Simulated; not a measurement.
# NaMgF2: what a guessed cell relaxes into, part 2 of 3

The task: take a trial cell of NaMgF2 to zero force and stress.

DFT PBE, scalar-relativistic, plane waves, PAW. The steps go on from the part before.

### 4 Coarse relaxation

Input file input.yaml:

```yaml
crystal:
  lattice:
    - [-1.45076231, 2.5571398, 2.20843268]
    - [1.45076231, -2.5571398, 2.20843268]
    - [1.45076231, 2.5571398, -2.20843268]
  atoms:
    - { symbol: Na, position: [0.8333, 0.8333, 0.0] }
    - { symbol: Mg, position: [0.36561842, 0.86561842, 0.5] }
    - { symbol: F, position: [0.97895688, 0.22392347, 0.75503341] }
    - { symbol: F, position: [0.46889005, 0.22392347, 0.24496659] }
basis:
  ecutwfc: 420
kpoints:
  mp_grid: { grid: [8, 8, 8] }
hamiltonian:
  xc: pbe
scf:
  occupations: { method: gaussian, width: 0.1 }
  lower_state_search: "off"
output:
  forces: true
  stress: true
  eigenvalues: true
relax:
  adjacent_minimum: "off"
  f_tol: 0.04
  max_steps: 70
  cell: { stress_tol: 0.4 }
```

Command:

```
dft run input.yaml --threads 1 --pin off --max-ram 2560MiB --backend cpu --events-out ev --progress --plain --runs-dir out
```

The program printed:

```text
Warning: RAYON_NUM_THREADS=1 ignored (pool sized by the plan → 1); use --threads N
Engine: dft, aarch64-unknown-linux-gnu
Pseudopotentials: kind: paw
Pseudopotential: Na, paw, valence charge 9, recommended cutoff 420 eV (normal), Na.paw
Pseudopotential: Mg, paw, valence charge 10, recommended cutoff 420 eV (normal), Mg.paw
Pseudopotential: F, paw, valence charge 7, recommended cutoff 420 eV (normal), F.paw
Functional definition: PBE
  parameter kappa = 0.804
  parameter beta = 0.06672455060314922
  exchange = pbe_x(kappa = kappa, mu = beta*pi^2/3)
  correlation = pbe_c(beta = beta)
Crystal: 4 atoms, lattice volume = 32.771 Å³
Basis set: ecut = 420 eV, 631 PW (Γ), exchange–correlation on 50×50×50 points (8 copies of the dense FFT grid, shifted against one another)
Bands: 21, of which v1, the nominal top of the filled ones, is band 17 counted from 1 (16 counted from 0)
Symmetry: 4 space group operations
Space group: Imm2 (ITA 44), of the structure as read, at distance tolerance 3.2e-5 Å
k-points: 95 of 512 (time reversal used)
Non-local potential: Na, projectors of the file, l = 0: 3, l = 1: 2, l = 2: 1
Non-local potential: Mg, projectors of the file, l = 0: 3, l = 1: 2, l = 2: 1
Non-local potential: F, projectors of the file, l = 0: 2, l = 1: 2, l = 2: 1
PAW form: soft (Blöchl's): semilocal exchange-correlation on the pseudo side does not see the compensation charge
PAW one-centre angular grid: Na, 110 points (default); XC on 64 Gauss nodes
PAW one-centre angular grid: Mg, 110 points (default); XC on 64 Gauss nodes
PAW one-centre angular grid: F, 110 points (default); XC on 64 Gauss nodes
Initial density: superposition of atomic densities (neutral atoms: chi_scale 0, normalization atom), corrected by the library's trained network
Initial wavefunctions: pseudopotential atomic-orbital guess
Functional: x = pbe(κ = 0.804, μ = 0.2195149727645171), c = pbe(β = 0.06672455060314922)
SCF iter   1: F=—  HF=-5025.935621 eV  |F-HF|=—  |Δ(HF+E_count)|=         —  Δρ=1.14e-2  dr2=6.35e-2  ethr=1.77e-3  ⟨swp⟩=5.2  Hψ=9549  notcnv=0
preconditioner: auto → none  [insulator: Δε(μ)=0.100 eV  Ē_g=23.646 eV  σ=0.100 eV  W_gap=0.52  n_scr=14 (ndim 8)  ℏωp=31.1 eV  f_vac=0.000  D(μ)=0.52/eV (n_scr^D=0)  ε∞_Penn≈2.7]
SCF iter   2: F=—  HF=-5025.916508 eV  |F-HF|=—  |Δ(HF+E_count)|=   1.91e-2  Δρ=5.01e-3  dr2=4.71e-3  ethr=1.93e-4  ⟨swp⟩=2.8  Hψ=4131  notcnv=0  defer=32
SCF iter   3: F=—  HF=-5025.916277 eV  |F-HF|=—  |Δ(HF+E_count)|=   2.32e-4  Δρ=1.78e-3  dr2=7.50e-4  ethr=1.43e-5  ⟨swp⟩=2.0  Hψ=2610  notcnv=0  defer=32
SCF iter   4: F=—  HF=-5025.916314 eV  |F-HF|=—  |Δ(HF+E_count)|=   3.79e-5  Δρ=9.75e-4  dr2=1.42e-4  ethr=2.27e-6  ⟨swp⟩=2.0  Hψ=3029  notcnv=0  defer=32
SCF iter   5: F=—  HF=-5025.916296 eV  |F-HF|=—  |Δ(HF+E_count)|=   1.89e-5  Δρ=9.67e-5  dr2=1.29e-6  ethr=4.30e-7  ⟨swp⟩=2.0  Hψ=2770  notcnv=0  defer=32
SCF iter   6: F=—  HF=-5025.916122 eV  |F-HF|=—  |Δ(HF+E_count)|=   1.74e-4  Δρ=2.74e-5  dr2=6.83e-8  ethr=3.03e-10  ⟨swp⟩=8.3  Hψ=10719  notcnv=0
SCF iter   7: F=-5025.916122 eV  HF=-5025.916122 eV  |F-HF|=3.23e-10  |Δ(HF+E_count)|=   1.22e-7  Δρ=4.22e-6  dr2=2.62e-9  ethr=2.07e-10  ⟨swp⟩=2.0  Hψ=7235  notcnv=0
SCF 1 converged in 7 iterations: F = -5025.916122 eV  dr2 = 2.62e-9
relax step   1: F+E_penalty+E_count = -5025.91612192 eV  Δ(F+E_penalty+E_count) = +0.000e0 eV  max|allowed force component| = 1.360e0 eV/Å  Δτ_max = 0.0000 Å  P = +84.607 GPa  Ω = 32.771 Å³  (7 SCF iters, dr2 threshold 1.00e-7 eV, accepted)
[... from here on, the SCF cycles and remarks between the steps are left out, and one step in 2 is shown ...]
relax step   2: F+E_penalty+E_count = -5027.49601571 eV  Δ(F+E_penalty+E_count) = -1.580e0 eV  max|allowed force component| = 1.028e0 eV/Å  Δτ_max = 0.0183 Å  P = +53.198 GPa  Ω = 36.453 Å³  energy of the carried Pulay correction = -1.435e-2 eV  (7 SCF iters, dr2 threshold 4.00e-7 eV, accepted)
relax step   4: F+E_penalty+E_count = -5029.10941373 eV  Δ(F+E_penalty+E_count) = -4.628e-1 eV  max|allowed force component| = 2.788e-1 eV/Å  Δτ_max = 0.0341 Å  P = +6.735 GPa  Ω = 45.394 Å³  energy of the carried Pulay correction = -4.362e-2 eV  (7 SCF iters, dr2 threshold 4.00e-7 eV, accepted)
relax step   6: F+E_penalty+E_count = -5029.15947498 eV  Δ(F+E_penalty+E_count) = -2.943e-3 eV  max|allowed force component| = 1.091e-1 eV/Å  Δτ_max = 0.0072 Å  P = -0.488 GPa  Ω = 47.152 Å³  energy of the carried Pulay correction = -4.862e-2 eV  (6 SCF iters, dr2 threshold 4.00e-7 eV, accepted)
relax step   8: F+E_penalty+E_count = -5029.16374094 eV  Δ(F+E_penalty+E_count) = -3.472e-4 eV  max|allowed force component| = 5.212e-3 eV/Å  Δτ_max = 0.0038 Å  P = +0.034 GPa  Ω = 46.992 Å³  energy of the carried Pulay correction = -4.818e-2 eV  (5 SCF iters, dr2 threshold 4.00e-7 eV, accepted)
relax step  10: F+E_penalty+E_count = -5029.93431632 eV  Δ(F+E_penalty+E_count) = -2.429e-1 eV  max|allowed force component| = 7.999e-2 eV/Å  Δτ_max = 0.0177 Å  P = +7.046 GPa  Ω = 50.439 Å³  energy of the carried Pulay correction = -1.517e-2 eV  (6 SCF iters, dr2 threshold 4.00e-7 eV, accepted)
relax step  12: F+E_penalty+E_count = -5030.03307037 eV  Δ(F+E_penalty+E_count) = -5.624e-3 eV  max|allowed force component| = 2.161e-1 eV/Å  Δτ_max = 0.0097 Å  P = -0.335 GPa  Ω = 55.073 Å³  energy of the carried Pulay correction = -4.685e-2 eV  (6 SCF iters, dr2 threshold 4.00e-7 eV, accepted)
relax step  14: F+E_penalty+E_count = -5030.15543714 eV  Δ(F+E_penalty+E_count) = -1.109e-1 eV  max|allowed force component| = 2.189e-1 eV/Å  Δτ_max = 0.1249 Å  P = +1.241 GPa  Ω = 55.064 Å³  energy of the carried Pulay correction = -4.681e-2 eV  (7 SCF iters, dr2 threshold 4.00e-7 eV, accepted)
relax step  16: F+E_penalty+E_count = -5030.19321563 eV  Δ(F+E_penalty+E_count) = -3.778e-2 eV  max|allowed force component| = 1.535e-1 eV/Å  Δτ_max = 0.0404 Å  P = -0.156 GPa  Ω = 56.290 Å³  energy of the carried Pulay correction = -5.477e-2 eV  (8 SCF iters, accepted)
relax step  18: F+E_penalty+E_count = -5030.38427949 eV  Δ(F+E_penalty+E_count) = -1.676e-1 eV  max|allowed force component| = 3.419e-2 eV/Å  Δτ_max = 0.0000 Å  P = +3.635 GPa  Ω = 56.517 Å³  stress off target by 5.73e0 GPa  SCF on the basis re-selected at this cell (its energy is not comparable with the rows above)  (6 SCF iters)
relax step  20: F+E_penalty+E_count = -5030.48091289 eV  Δ(F+E_penalty+E_count) = -4.051e-2 eV  max|allowed force component| = 1.094e-1 eV/Å  Δτ_max = 0.0344 Å  P = +1.113 GPa  Ω = 61.776 Å³  energy of the carried Pulay correction = -2.076e-2 eV  (6 SCF iters, dr2 threshold 4.00e-7 eV, accepted)
relax step  22: F+E_penalty+E_count = -5030.53141030 eV  Δ(F+E_penalty+E_count) = -2.177e-2 eV  max|allowed force component| = 7.836e-2 eV/Å  Δτ_max = 0.1636 Å  P = -0.863 GPa  Ω = 66.267 Å³  energy of the carried Pulay correction = -4.576e-2 eV  (7 SCF iters, dr2 threshold 4.00e-7 eV, accepted)
relax step  24: F+E_penalty+E_count = -5030.55149923 eV  Δ(F+E_penalty+E_count) = -2.543e-3 eV  max|allowed force component| = 2.044e-2 eV/Å  Δτ_max = 0.0124 Å  P = +0.142 GPa  Ω = 64.702 Å³  energy of the carried Pulay correction = -3.728e-2 eV  (7 SCF iters, dr2 threshold 4.00e-7 eV, accepted)
relax step  26: F+E_penalty+E_count = -5030.71205499 eV  Δ(F+E_penalty+E_count) = -4.901e-2 eV  max|allowed force component| = 7.782e-2 eV/Å  Δτ_max = 0.0224 Å  P = +1.468 GPa  Ω = 66.751 Å³  energy of the carried Pulay correction = -5.536e-3 eV  (6 SCF iters, dr2 threshold 4.00e-7 eV, accepted)
relax step  28: F+E_penalty+E_count = -5030.78048384 eV  Δ(F+E_penalty+E_count) = -2.763e-2 eV  max|allowed force component| = 3.248e-2 eV/Å  Δτ_max = 0.0364 Å  P = +0.582 GPa  Ω = 70.062 Å³  energy of the carried Pulay correction = -1.830e-2 eV  (6 SCF iters, dr2 threshold 4.00e-7 eV, accepted)
relax step  30: F+E_penalty+E_count = -5030.79049435 eV  Δ(F+E_penalty+E_count) = +2.575e-3 eV  max|allowed force component| = 1.411e-2 eV/Å  Δτ_max = 0.0119 Å  P = -0.241 GPa  Ω = 71.840 Å³  energy of the carried Pulay correction = -2.753e-2 eV  (6 SCF iters, dr2 threshold 4.00e-7 eV, accepted)
relax step  32: F+E_penalty+E_count = -5030.87839392 eV  Δ(F+E_penalty+E_count) = -8.428e-2 eV  max|allowed force component| = 1.873e-2 eV/Å  Δτ_max = 0.0000 Å  P = +1.334 GPa  Ω = 71.169 Å³  stress off target by 3.54e0 GPa  SCF on the basis re-selected at this cell (its energy is not comparable with the rows above)  (6 SCF iters)
relax step  34: F+E_penalty+E_count = -5030.93930908 eV  Δ(F+E_penalty+E_count) = -2.731e-2 eV  max|allowed force component| = 5.130e-2 eV/Å  Δτ_max = 0.0156 Å  P = +0.618 GPa  Ω = 74.478 Å³  energy of the carried Pulay correction = -8.826e-3 eV  (6 SCF iters, dr2 threshold 4.00e-7 eV, accepted)
relax step  36: F+E_penalty+E_count = -5030.96308873 eV  Δ(F+E_penalty+E_count) = -5.450e-3 eV  max|allowed force component| = 1.710e-2 eV/Å  Δτ_max = 0.0346 Å  P = -0.027 GPa  Ω = 76.929 Å³  energy of the carried Pulay correction = -1.805e-2 eV  (6 SCF iters, dr2 threshold 4.00e-7 eV, accepted)
relax step  38: F+E_penalty+E_count = -5031.03749312 eV  Δ(F+E_penalty+E_count) = -2.087e-2 eV  max|allowed force component| = 1.999e-2 eV/Å  Δτ_max = 0.0107 Å  P = +0.452 GPa  Ω = 78.064 Å³  energy of the carried Pulay correction = -2.530e-3 eV  (6 SCF iters, dr2 threshold 4.00e-7 eV, accepted)
relax step  40: F+E_penalty+E_count = -5031.05358293 eV  Δ(F+E_penalty+E_count) = -3.168e-3 eV  max|allowed force component| = 1.530e-2 eV/Å  Δτ_max = 0.0160 Å  P = +0.017 GPa  Ω = 80.313 Å³  energy of the carried Pulay correction = -8.548e-3 eV  (6 SCF iters, dr2 threshold 4.00e-7 eV, accepted)
relax step  42: F+E_penalty+E_count = -5031.08215704 eV  Δ(F+E_penalty+E_count) = -6.469e-3 eV  max|allowed force component| = 1.228e-2 eV/Å  Δτ_max = 0.0113 Å  P = +0.129 GPa  Ω = 81.568 Å³  energy of the carried Pulay correction = -2.626e-3 eV  (6 SCF iters, dr2 threshold 4.00e-7 eV, accepted)
relax step  44: F+E_penalty+E_count = -5031.09042837 eV  Δ(F+E_penalty+E_count) = -8.210e-3 eV  max|allowed force component| = 3.725e-2 eV/Å  Δτ_max = 0.0000 Å  P = +0.058 GPa  Ω = 82.335 Å³  stress off target by 2.91e-1 GPa  SCF on the basis re-selected at this cell (its energy is not comparable with the rows above)  (6 SCF iters)
[... 1 line left out ...]
SCF converged after 6 iterations
Free energy (F): -5031.090428 eV
Harris-Foulkes:  -5031.090428 eV  (|F-HF|=3.33e-10)
Internal energy: -5031.086628 eV  (E = F + TS)
E sigma→0 (E₀):  -5031.088528 eV
Entropy (-TS):   -0.003800 eV (-0.950 meV/atom)
Fermi energy:    3.410155 eV
--- Per-component energies (eV) ---
  E_band       = -740.303905
  E_kinetic    = 611.701478
  E_local      = -5278.724478  (includes V_loc(G=0)·N_el)
  E_nonlocal   = 357.083567
  E_hartree    = 2031.569711
  E_xc         = -228.380588
  E_vxc        = -293.024386  (∫ρ·V_xc dr)
  E_paw        = -956.898156  (= ΣΔE_a)
  E_vpaw       = -200.483437  (= ΣTr[D̂ρ^β])
  E_aug_tail   = 0.004229  (compensation charges beyond the density's cutoff)
  E_ewald      = -1567.442392
  E_smearing   = -0.003800  (= −TS)
  E_closure    = 0.000000  (closes the sum)
  Σ components = -5031.090428   (vs F -5031.090428, Δ=0.00e0)
--- Forces (eV/Å), atoms counted from 1 ---
  atom   1  Na    -0.00000000     0.00000000     0.01573896
  atom   2  Mg     0.00000000    -0.00000000    -0.03724443
  atom   3  F     -0.00000000    -0.00386798     0.01075683
  atom   4  F     -0.00000000     0.00386798     0.01075683
  max |Σ_I F_I| component: 8.19e-6 eV/Å
--- Stress (GPa, compression-positive) ---
       -0.034027       0.000000      -0.000000
        0.000000      -0.084598       0.000000
       -0.000000       0.000000       0.291207
  P = ⅓ Tr σ = 0.0575 GPa (0.575 kbar)
--- Band table (eV; the first three rows and the last of 95) ---
  k-point 0: bands = ["-73.3699", "-49.4722", "-40.1563", "-40.1206", "-40.0877", "-22.0589", "-21.9564", "-21.3337", "-21.3213", "-21.0900", "-4.6986", "-3.3789", "-3.1752", "-2.9084", "-2.7874", "-2.5440", "1.6024", "6.5174", "7.6840", "9.0156", "9.7463"]
  k-point 1: bands = ["-73.3693", "-49.4696", "-40.1555", "-40.1190", "-40.0965", "-22.0597", "-21.8910", "-21.3656", "-21.2930", "-21.1186", "-4.5975", "-3.3177", "-3.2303", "-3.1667", "-3.0144", "-2.5568", "2.0054", "6.4967", "8.2715", "8.8987", "9.5600"]
  k-point 2: bands = ["-73.3678", "-49.4635", "-40.1534", "-40.1177", "-40.1151", "-21.9996", "-21.8111", "-21.3881", "-21.2626", "-21.1856", "-4.3746", "-3.8635", "-3.5447", "-3.1882", "-3.1314", "-2.5623", "3.0519", "6.7533", "8.9441", "9.4661", "10.2020"]
  k-point 94: bands = ["-73.3699", "-49.4722", "-40.1563", "-40.1207", "-40.0877", "-22.0603", "-21.9581", "-21.3306", "-21.3213", "-21.0889", "-4.7514", "-3.5258", "-3.1204", "-2.9094", "-2.7864", "-2.5272", "2.8656", "5.1223", "6.5489", "7.2827", "10.1332"]
--- Relaxed structure (37 steps of the walk, 36 accepted, 7 SCFs on fresh bases) ---
  F+E_penalty+E_count = -5031.09042837 eV   max|allowed force component| = 3.725e-2 eV/Å   (the final SCF, on the basis selected at the relaxed cell)
  cell:  # Å, volume = 82.3349 Å³
    - [-1.446977856596467, 2.971879082503982, 4.786644426098786]
    - [1.4469778565964666, -2.971879082503982, 4.786644426098786]
    - [1.446977856596467, 2.971879082503982, -4.786644426098786]
  atoms:
    - { symbol: Na, position: [0.7077332499629353, 0.7077332499629352, 1.3766389724995381e-17] }
    - { symbol: Mg, position: [0.3541132164155041, 0.8541132164155041, 0.5] }
    - { symbol: F, position: [1.0740475859926466, 0.29245944431078036, 0.7815881416818662] }
    - { symbol: F, position: [0.5108713026289142, 0.29245944431078036, 0.21841185831813395] }
```

Run time: 16 min. Hardware: 1 thread of Arm Neoverse N1, shared host; peak memory 0.49 GiB.

Relaxation path:

```
step  E - E(step 1) (eV/cell)  largest force component (eV/Å)  pressure (GPa)  volume (Å³)
   1                   0.0000                          1.3603           84.61        32.77
   2                  -1.5799                          1.0281           53.20        36.45
   3                  -2.7305                          0.5827           25.91        41.06
   4                  -3.1933                          0.2788            6.73        45.39
   5                  -3.2404                          0.1382           -0.64        47.19
   6                  -3.2434                          0.1091           -0.49        47.15
   7                  -3.2473                          0.0229            0.17        46.97
   8                  -3.2476                          0.0052            0.03        46.99
   9                  -3.7753                          0.0082           13.59        46.99
  10                  -4.0182                          0.0800            7.05        50.44
  11                  -4.1113                          0.1647            1.51        53.91
  12                  -4.1169                          0.2161           -0.34        55.07
  13                  -4.1284                          0.2269           -0.33        55.11
  14                  -4.2393                          0.2189            1.24        55.06
  15                  -4.0471                          1.5717            6.71        56.40
  16                  -4.2771                          0.1535           -0.16        56.29
  17                  -4.3005                          0.0313            0.21        56.52
  18                  -4.4682                          0.0342            3.63        56.52
  19                  -4.5243                          0.1056            2.96        58.46
  20                  -4.5648                          0.1094            1.11        61.78
  21                  -4.5935                          0.1396           -0.13        64.55
  22                  -4.6153                          0.0784           -0.86        66.27
  23                  -4.6328                          0.0224           -0.07        65.03
  24                  -4.6354                          0.0204            0.14        64.70
  25                  -4.7469                          0.0179            1.97        64.70
  26                  -4.7959                          0.0778            1.47        66.75
  27                  -4.8367                          0.0442            1.14        68.39
  28                  -4.8644                          0.0325            0.58        70.06
  29                  -4.8769                          0.0276            0.48        70.84
  30                  -4.8744                          0.0141           -0.24        71.84
  31                  -4.8780                          0.0192            0.22        71.17
  32                  -4.9623                          0.0187            1.33        71.17
  33                  -4.9959                          0.0703            0.96        72.84
  34                  -5.0232                          0.0513            0.62        74.48
  35                  -5.0415                          0.0620            0.37        75.82
  36                  -5.0470                          0.0171           -0.03        76.93
  37                  -5.1005                          0.0171            0.64        76.93
  38                  -5.1214                          0.0200            0.45        78.06
  39                  -5.1343                          0.0172            0.26        79.20
  40                  -5.1375                          0.0153            0.02        80.31
  41                  -5.1596                          0.0162            0.30        80.31
  42                  -5.1660                          0.0123            0.13        81.57
  43                  -5.1661                          0.0368           -0.04        82.33
  44                  -5.1743                          0.0372            0.06        82.33
```

Step 1 is the start. Steps 9, 18, 25, 32, 37, 41, 44 each repeat the geometry before them on a plane-wave basis chosen anew, so the energy can jump there without any move. Step 15 was tried and not accepted. The walk judges its steps with a correction for the finite basis (Pulay term) that this column leaves out, so accepted steps can climb here and lower ones be refused.

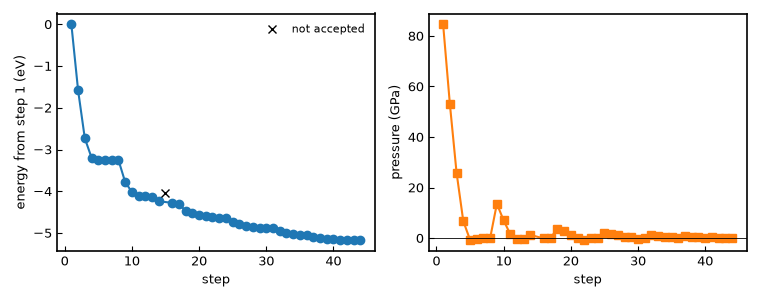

Energy and pressure along the relaxation.

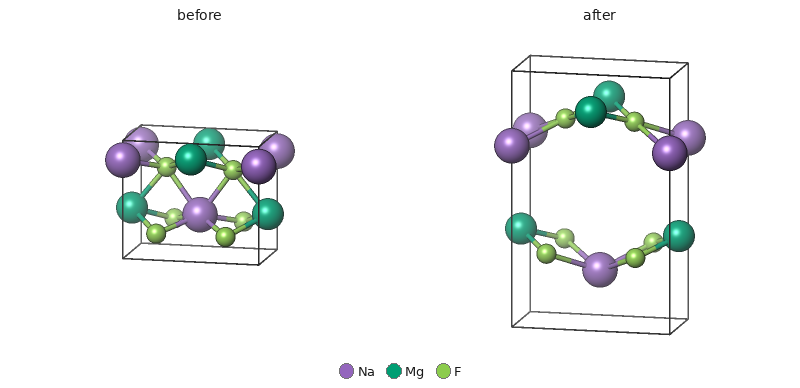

The structure before (left) and after (right) the relaxation, drawn at the same scale.

Lengths and angles in the start's conventional setting:

|  | before | after | change |
| --- | --- | --- | --- |
| a (Å) | 2.902 | 2.894 | -0.3 % |
| b (Å) | 5.114 | 5.944 | +16.2 % |
| c (Å) | 4.417 | 9.573 | +116.7 % |
| volume (Å³/atom) | 8.19 | 20.58 | +151.2 % |
| shortest distance (Å) | 2.010 | 2.032 | +1.1 % |
| space group (0.01 Å) | Imm2 | Imm2 | same |

Forces and stress were held to the start's 4 operations: a distortion of lower symmetry was not tested.

### 5 Spin check on a coarse mesh

Input file input.yaml:

```yaml
crystal:
  lattice:
    - [-1.4469778566, 2.9718790825, 4.7866444261]
    - [1.4469778566, -2.9718790825, 4.7866444261]
    - [1.4469778566, 2.9718790825, -4.7866444261]
  atoms:
    - { symbol: Na, position: [0.70773325, 0.70773325, 0.0] }
    - { symbol: Mg, position: [0.3541132164, 0.8541132164, 0.5] }
    - { symbol: F, position: [0.074047586, 0.2924594443, 0.7815881417], spin: 1.0 }
    - { symbol: F, position: [0.5108713026, 0.2924594443, 0.2184118583], spin: 1.0 }
basis:
  ecutwfc: 420
kpoints:
  mp_grid: { grid: [6, 6, 6] }
hamiltonian:
  xc: pbe
scf:
  occupations: { method: gaussian, width: 0.1 }
  lower_state_search: "off"
output:
  forces: true
  stress: true
  eigenvalues: true
  populations: true
magnetization:
  spin_polarized: true
```

Command:

```
dft run input.yaml --threads 1 --pin off --max-ram 2560MiB --backend cpu --events-out ev --progress --plain --runs-dir out
```

The program printed, shortened:

```text
[...]
SCF converged after 15 iterations
Magnetization: 0.0000 μB (16.5000 up, 16.5000 down)
Absolute magnetization: 0.0000 μB (∫|ρ↑−ρ↓|, with the PAW one-centre terms)
Spin contamination: 0.0000 ħ² per cell (⟨S²⟩ above its minimum at these occupations)
[...]
        0.000000       0.017822       0.000000
        0.000000       0.000000       0.503842
  P = ⅓ Tr σ = 0.0447 GPa (0.447 kbar)
--- Band table (eV; the first three rows and the last of 92) ---
[... band rows left out ...]
[...]
--- Löwdin populations: 4 sites ---
  site symbol       q [e]    m [muB]
     0     Na      8.4753     0.0000
     1     Mg      8.6546    -0.0000
     2      F      7.7985     0.0000
     3      F      7.7985     0.0000
  spilling = 0.008276 (of n_electrons = 33.000000)
```

It took 51 s on 1 thread of Arm Neoverse N1, shared host; peak memory 0.42 GiB.

Site by site:

| atom | Löwdin electrons |
| --- | --- |
| Na1 | 8.48 |
| Mg2 | 8.65 |
| F3 | 7.80 |
| F4 | 7.80 |

The Löwdin counts miss 0.27 of the 33 electrons, which the atomic orbitals do not span, so they are no charges.

The same cell is solved with trial moments on F. The largest site moment that stays is 0.00 μB and the cell's total 0.00 μB. The workflow keeps spin only above 0.25 μB on a site, so the next run goes without spin.

(Continued in part 3 of 3.)
